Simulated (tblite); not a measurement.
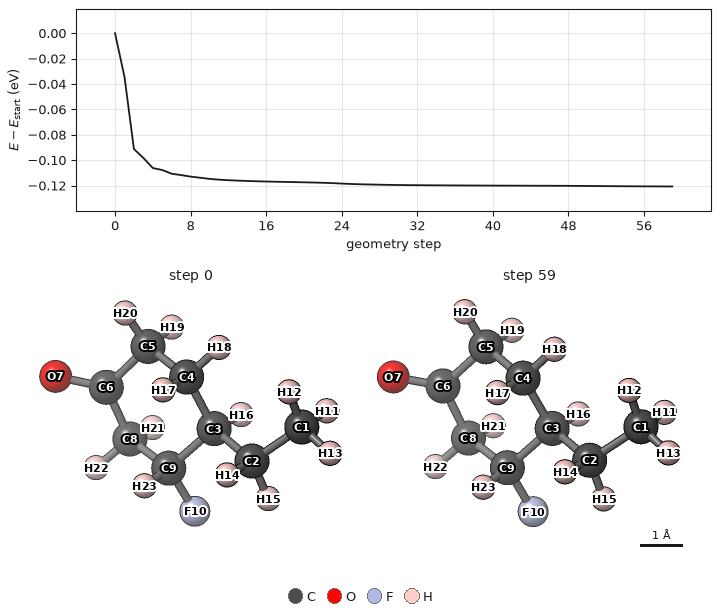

First and last geometry of a relaxation of C$_{8}$H$_{13}$FO, with the history of the run. The picture is a ball-and-stick view, seen at a tilt.

These are results of GFN2-xTB geometry optimisation, gas phase (tblite 0.8.0), not measurements. 

> Read the history and describe the run.

It converged. The largest move after the best rigid fit is that of H17, 0.11 Å. By element the largest moves are H 0.11 Å, C 0.05 Å, O 0.05 Å, F 0.01 Å. Near-neighbour distances that change, for instance: C6–O7 1.236 → 1.203 Å, C2–C3 1.560 → 1.534 Å, C9–F10 1.365 → 1.385 Å, C6–C8 1.494 → 1.512 Å. Bond angles that change, for instance: C5–C6–C8 116.5° → 113.2°, F10–C9–H23 108.3° → 105.6°, C9–C8–H21 110.6° → 108.2°. After 59 geometry steps the energy has fallen by 0.121 eV.

| step | E − E(0), eV |
| --- | --- |
| 0 | 0.0000 |
| 1 | -0.0343 |
| 2 | -0.0911 |
| 3 | -0.0982 |
| 4 | -0.1061 |
| 5 | -0.1077 |
| 6 | -0.1106 |
| 7 | -0.1117 |
| 8 | -0.1129 |
| 9 | -0.1137 |
| 10 | -0.1146 |
| 13 | -0.1160 |
| 15 | -0.1165 |
| 18 | -0.1171 |
| 20 | -0.1174 |
| 23 | -0.1180 |
| 25 | -0.1187 |
| 28 | -0.1192 |
| 31 | -0.1196 |
| 33 | -0.1197 |
| 36 | -0.1198 |
| 38 | -0.1199 |
| 41 | -0.1200 |
| 44 | -0.1200 |
| 46 | -0.1201 |
| 49 | -0.1202 |
| 51 | -0.1203 |
| 54 | -0.1205 |
| 56 | -0.1205 |
| 59 | -0.1206 |

Timing: the GFN2-xTB geometry optimisation behind this (23 atoms in its input) took 2.3 s of wall time on one thread of Intel Xeon at 2.5 GHz, with a peak memory of 0.18 GiB. The host was shared, so the time is rough.
